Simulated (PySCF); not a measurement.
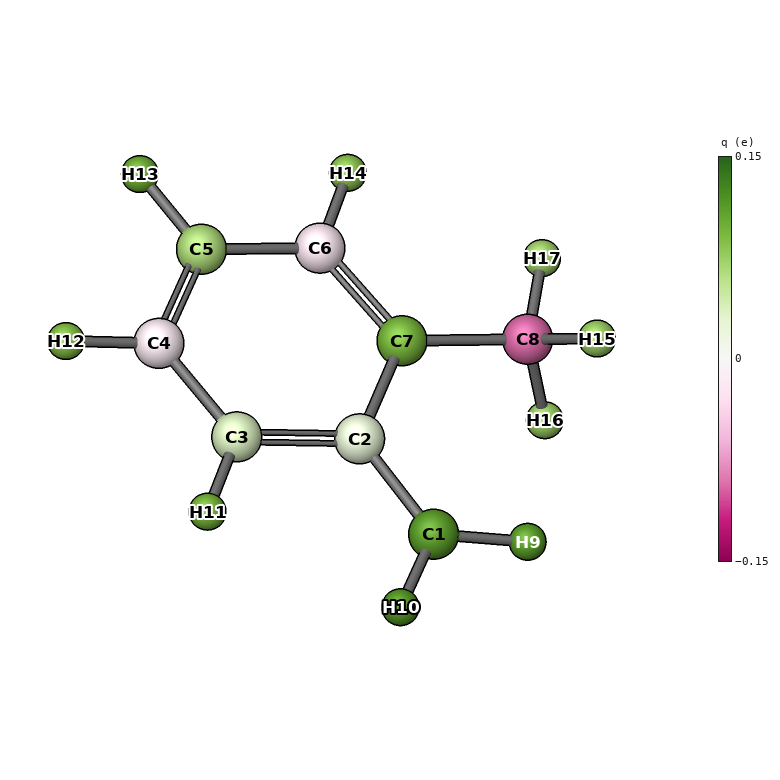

Atoms are coloured by their Hirshfeld charges. The species has charge +1 and is a spin singlet. The computed structure is the end point of a PBE0-D3(BJ)/def2-SVP optimisation. No frequency run is at hand to confirm it as a minimum. Properties computed with PBE0/pcSseg-1 in acetone (IEF-PCM) (PySCF 2.14.0).

Which atom carries the highest charge (most positive or least negative)?

Answer. C1, H9, H10 (0.11 e).

And the lowest?

Answer. C8 (−0.09 e).

List the Hirshfeld charges.

| atom | value (e) |
| --- | --- |
| C1 | 0.11 |
| C2 | 0.02 |
| C3 | 0.04 |
| C4 | −0.01 |
| C5 | 0.06 |
| C6 | −0.02 |
| C7 | 0.09 |
| C8 | −0.09 |
| H9 | 0.11 |
| H10 | 0.11 |
| H11 | 0.09 |
| H12 | 0.09 |
| H13 | 0.10 |
| H14 | 0.08 |
| H15 | 0.07 |
| H16 | 0.07 |
| H17 | 0.07 |

Time and hardware: the PBE0/pcSseg-1 NMR shielding run behind this (17 atoms in its input) took 54 s of wall time on one thread (processor not recorded).
